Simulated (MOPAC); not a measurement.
**PM7 run of C3H10NP (SMILES CP(C)(C)=N)**

Aim: the adiabatic ionisation energy of C3H10NP at PM7, from 2 runs. 

Program for the calculation: MOPAC 23.2.5.

1 further run of the same task is left out (set aside as unsound or not needed).

## Step 1: Starting point

The species is C3H10NP (15 atoms), meant as a singlet with charge 0. As SMILES, `CP(C)(C)=N`. All atoms were displaced at random from a relaxed shape. The run starts from this shape.

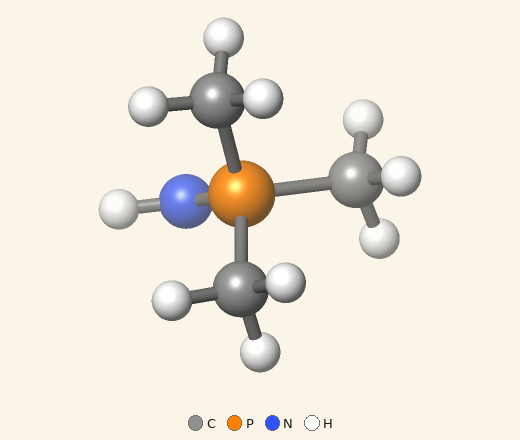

Viewed from a chosen angle; carbon grey, phosphorus orange, nitrogen blue, hydrogen white.

## Step 2: A structure relaxation at PM7

Contents of mol.mop:

```
PM7 PRECISE DISP GNORM=0.02 CYCLES=300 MULLIK AUX(PRECISION=6) T=10M THREADS=1
optimise of C3H10NP
CP(C)(C)=N
C     -1.588988 +1     0.179861 +1     0.320069 +1
P      0.099027 +1     0.334230 +1    -0.255103 +1
C      1.053179 +1     0.149369 +1     1.291123 +1
C      0.412510 +1    -1.149521 +1    -1.164409 +1
N      0.440365 +1     1.531184 +1    -1.193443 +1
H     -1.854005 +1     1.045648 +1     0.945795 +1
H     -1.793116 +1    -0.723321 +1     0.897182 +1
H     -2.286956 +1     0.209112 +1    -0.579021 +1
H      0.874445 +1     1.015632 +1     1.912568 +1
H      2.112180 +1     0.123822 +1     1.022244 +1
H      0.790706 +1    -0.750686 +1     1.822998 +1
H      0.162515 +1    -2.055862 +1    -0.578038 +1
H      1.462788 +1    -1.159117 +1    -1.508053 +1
H     -0.214680 +1    -1.172712 +1    -2.093813 +1
H      0.330493 +1     2.463364 +1    -0.840688 +1
```

Started as:

```bash
$ mopac mol.mop
```

mol.out:

```text
MOPAC v23.2.5
PM7 CALCULATION RESULTS
[...]
 *  GNORM      - EXIT WHEN GRADIENT NORM DROPS BELOW 0.020
[...]
           Empirical Formula: C3 H10 N P  =    15 atoms
      MOLECULAR POINT GROUP   :   C1
[...]
 CYCLE:     1 TIME:   0.016 TIME LEFT: 10.00M  GRAD.:    70.146 HEAT: -9.472115
[...]
 CYCLE:    63 TIME:   0.008 TIME LEFT:  9.99M  GRAD.:     0.016 HEAT: -15.73369
[...]
     SCF FIELD WAS ACHIEVED
[...]
                              SUM =        -15.73369 KCAL/MOL = FINAL HEAT OF FORMATION
          TOTAL ENERGY            =       -865.63628 EV
          ELECTRONIC ENERGY       =      -3135.81210 EV
          CORE-CORE REPULSION     =       2270.17582 EV
          COSMO AREA              =        136.75 SQUARE ANGSTROMS
          COSMO VOLUME            =        130.93 CUBIC ANGSTROMS
          GRADIENT NORM           =          0.01616          =       0.00417 PER ATOM
          IONIZATION POTENTIAL    =          8.305217 EV
          HOMO LUMO ENERGIES (EV) =         -8.305  2.283
          NO. OF FILLED LEVELS    =         16
          MOLECULAR WEIGHT        =         91.0925         POINT GROUP:  Cs
[...]
              NET ATOMIC CHARGES AND DIPOLE CONTRIBUTIONS
  ATOM NO.   TYPE          CHARGE      No. of ELECS.   s-Pop       p-Pop       d-Pop
    1          C          -0.443887        4.4439     1.01943     3.42445
    2          P          -0.019357        5.0194     1.61114     3.22960     0.17862
    3          C          -0.443883        4.4439     1.01943     3.42445
    4          C          -0.353667        4.3537     1.00896     3.34470
    5          N          -0.640059        5.6401     1.74383     3.89623
    6          H           0.177702        0.8223     0.82230
    7          H           0.169776        0.8302     0.83022
    8          H           0.185798        0.8142     0.81420
    9          H           0.177721        0.8223     0.82228
   10          H           0.185784        0.8142     0.81422
   11          H           0.169775        0.8302     0.83022
   12          H           0.169217        0.8308     0.83078
[...]
 DIPOLE           X         Y         Z       TOTAL
 POINT-CHG.    -0.962    -3.318     2.569     4.305
 HYBRID        -0.341     0.435     0.969     1.116
 SUM           -1.304    -2.883     3.538     4.747
[...]
 * JOB ENDED NORMALLY *
[...]
```

It took 0.54 s on 1 thread of Arm Neoverse N1, shared host.

Step by step:

```tsv
step	energy from the first frame kept (eV)	largest force (eV/Å)
0	0.0000	1.3783
3	-0.2117	0.7842
6	-0.2598	0.5032
9	-0.2660	0.2006
12	-0.2693	0.0504
15	-0.2706	0.0364
18	-0.2711	0.0180
21	-0.2712	0.0131
24	-0.2714	0.0148
27	-0.2714	0.0043
30	-0.2714	0.0067
33	-0.2715	0.0084
36	-0.2715	0.0045
39	-0.2715	0.0045
42	-0.2715	0.0025
45	-0.2715	0.0018
48	-0.2715	0.0016
51	-0.2715	0.0009
54	-0.2715	0.0008
57	-0.2715	0.0007
60	-0.2715	0.0005
62	-0.2715	0.0003
```

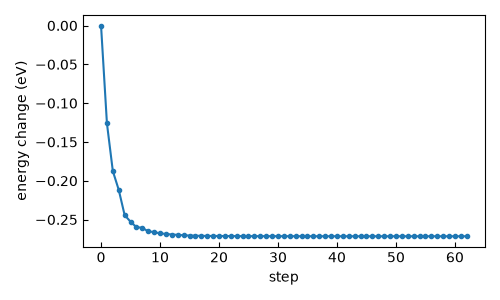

Energy along the run.

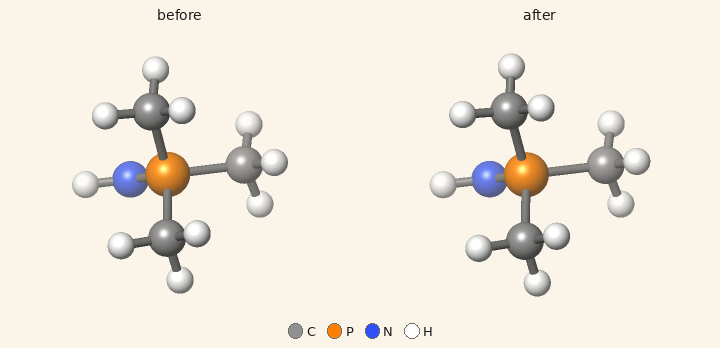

Before and after, at one scale.

After the run. Bond lengths: C1–P2 1.865 Å, P2–C3 1.865 Å, P2–C4 1.834 Å, P2–N5 1.583 Å, C1–H6 1.111 Å, C1–H7 1.108 Å, C1–H8 1.114 Å, C3–H9 1.111 Å, C3–H10 1.114 Å, C3–H11 1.108 Å, C4–H12 1.110 Å, C4–H13 1.120 Å, C4–H14 1.120 Å, N5–H15 1.039 Å. Some angles: C1–P2–C3 102.3°, C1–P2–C4 105.7°, C1–P2–N5 118.1°, C3–P2–C4 105.7°, C3–P2–N5 118.1°, C4–P2–N5 105.7°, P2–C1–H6 111.2°, P2–C1–H7 112.8°, P2–C1–H8 110.1°, P2–C3–H9 111.1°.

## Step 3: The doublet cation: a structure relaxation at PM7

Contents of input.mop:

```
PM7 CHARGE=1 DISP CYCLES=300 GNORM=0.05 AUX(PRECISION=9) THREADS=1
C3H10NP

C     -1.658386 1     0.201782 1     0.341441 1
P      0.101228 1     0.342602 1    -0.259680 1
C      1.075302 1     0.166677 1     1.320702 1
C      0.423705 1    -1.189510 1    -1.215370 1
N      0.464730 1     1.538869 1    -1.231286 1
H     -1.925155 1     1.053283 1     1.004096 1
H     -1.848238 1    -0.736068 1     0.900261 1
H     -2.361366 1     0.230721 1    -0.522579 1
H      0.881901 1     1.018623 1     2.007835 1
H      2.167351 1     0.170045 1     1.099453 1
H      0.844051 1    -0.769425 1     1.866690 1
H      0.207919 1    -2.116258 1    -0.643035 1
H      1.491856 1    -1.221881 1    -1.549496 1
H     -0.191546 1    -1.201102 1    -2.150761 1
H      0.339111 1     2.495502 1    -0.844805 1
```

Started as:

```bash
$ mopac input.mop
```

input.out:

```text
MOPAC v23.2.5
PM7 CALCULATION RESULTS
[...]
 *  GNORM      - EXIT WHEN GRADIENT NORM DROPS BELOW 0.050
[...]
           Empirical Formula: C3 H10 N P  =    15 atoms
      MOLECULAR POINT GROUP   :   Cs
[...]
 CYCLE:     1 TIME:   0.008 TIME LEFT:  2.00D  GRAD.:   172.085 HEAT:  154.8549
[...]
 CYCLE:   129 TIME:   0.008 TIME LEFT:  2.00D  GRAD.:     0.086 HEAT:  140.4449
[...]
     SCF FIELD WAS ACHIEVED
[...]
                              SUM =        140.44488 KCAL/MOL = FINAL HEAT OF FORMATION
          TOTAL ENERGY            =       -858.86427 EV
          ELECTRONIC ENERGY       =      -3137.06484 EV
          CORE-CORE REPULSION     =       2278.20057 EV
          COSMO AREA              =        137.24 SQUARE ANGSTROMS
          COSMO VOLUME            =        130.26 CUBIC ANGSTROMS
          GRADIENT NORM           =          0.08579          =       0.02215 PER ATOM
          IONIZATION POTENTIAL    =         14.440296 EV
          ALPHA SOMO LUMO (EV)    =        -15.329 -3.512
          BETA  SOMO LUMO (EV)    =        -14.440 -5.203
          NO. OF ALPHA ELECTRONS  =         16
          NO. OF BETA  ELECTRONS  =         15
          MOLECULAR WEIGHT        =         91.0925         POINT GROUP:  Cs
[...]
              NET ATOMIC CHARGES AND DIPOLE CONTRIBUTIONS
  ATOM NO.   TYPE          CHARGE      No. of ELECS.   s-Pop       p-Pop       d-Pop
    1          C          -0.477444        4.4774     1.00661     3.47084
    2          P           0.289319        4.7107     1.57985     2.94532     0.18550
    3          C          -0.415618        4.4156     1.00567     3.40994
    4          C          -0.415596        4.4156     1.00567     3.40993
    5          N          -0.271115        5.2711     1.74413     3.52698
    6          H           0.219534        0.7805     0.78047
    7          H           0.223191        0.7768     0.77681
    8          H           0.219542        0.7805     0.78046
    9          H           0.221320        0.7787     0.77868
   10          H           0.231629        0.7684     0.76837
   11          H           0.220093        0.7799     0.77991
   12          H           0.220030        0.7800     0.77997
[...]
 DIPOLE           X         Y         Z       TOTAL
 POINT-CHG.    -0.928    -1.599     1.121     2.162
 HYBRID        -1.019     0.342     0.098     1.080
 SUM           -1.947    -1.258     1.219     2.619
[...]
                    (S**2)  =    0.758019
[...]
 * JOB ENDED NORMALLY *
[...]
```

Wall time 1.5 s (1 thread of Arm Neoverse N1, shared host).

The path in brief:

```tsv
step	energy from the first frame kept (eV)	largest force (eV/Å)
0	0.0000	6.3369
6	-0.5162	0.3087
12	-0.5621	0.1915
18	-0.5721	0.0812
24	-0.5746	0.0238
30	-0.5753	0.0234
36	-0.5792	0.0743
42	-0.5912	0.1109
48	-0.6146	0.0546
54	-0.6198	0.0588
60	-0.6234	0.0268
66	-0.6244	0.0120
72	-0.6246	0.0131
78	-0.6248	0.0134
84	-0.6249	0.0021
90	-0.6249	0.0019
96	-0.6249	0.0054
102	-0.6249	0.0019
108	-0.6249	0.0019
114	-0.6249	0.0020
120	-0.6249	0.0020
126	-0.6249	0.0022
128	-0.6249	0.0019
```

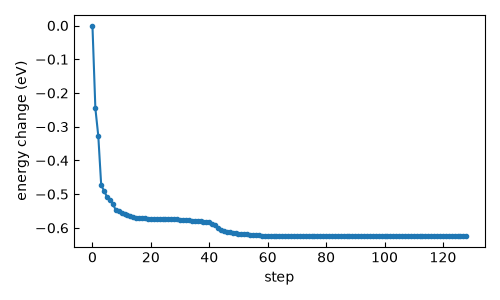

Energy along the run.

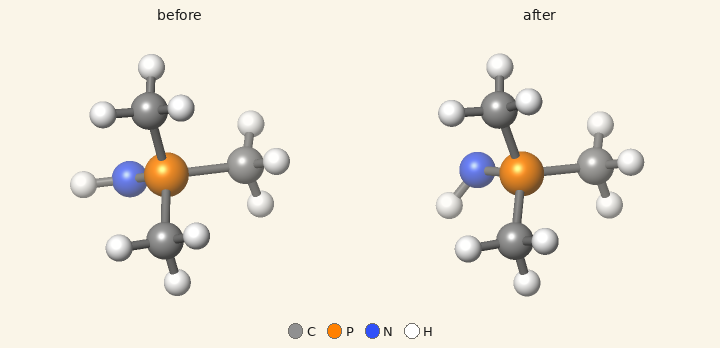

Before and after, at one scale.

After the run. Bond lengths: C1–P2 1.780 Å, P2–C3 1.774 Å, P2–C4 1.774 Å, P2–N5 1.693 Å, C1–H6 1.125 Å, C1–H7 1.127 Å, C1–H8 1.125 Å, C3–H9 1.127 Å, C3–H10 1.131 Å, C3–H11 1.127 Å, C4–H12 1.127 Å, C4–H13 1.131 Å, C4–H14 1.127 Å, N5–H15 1.031 Å. Some angles: C1–P2–C3 111.2°, C1–P2–C4 111.2°, C1–P2–N5 115.4°, C3–P2–C4 112.6°, C3–P2–N5 103.0°, C4–P2–N5 103.0°, P2–C1–H6 113.6°, P2–C1–H7 112.7°, P2–C1–H8 113.6°, P2–C3–H9 113.5°.

## Step 4: Results

Level: PM7.

| quantity | value |
| --- | --- |
| run 1, PM7: total energy at the end | -31.81155 Eh |
| run 1, PM7: dipole moment | 4.75 D |
| run 1, PM7: HOMO energy | -8.30 eV |
| run 1, PM7: LUMO energy | 2.28 eV |
| run 1, PM7: HOMO–LUMO gap | 10.59 eV |
| run 1, PM7: dispersion energy | -4.05 kJ/mol |
| run 1, PM7: heat of formation | -15.7 kcal/mol |
| doublet cation: total energy at the end | -31.56268 Eh |
| doublet cation: HOMO energy (over α and β) | -14.44 eV |
| doublet cation: LUMO energy (over α and β) | -5.20 eV |
| doublet cation: dispersion energy | -4.00 kJ/mol |
| doublet cation: heat of formation | 140.4 kcal/mol |
| doublet cation: ⟨S²⟩ | 0.758 |
| adiabatic ionisation energy (to the doublet cation, no zero-point term) | 6.773 eV |

In words: The adiabatic ionisation energy (to the doublet cation, no zero-point term) is 6.77 eV (653 kJ/mol). The optimisation (run 1, PM7) took 62 steps and changed the energy by -0.272 eV. The optimisation (doublet cation) took 128 steps and changed the energy by -0.625 eV.
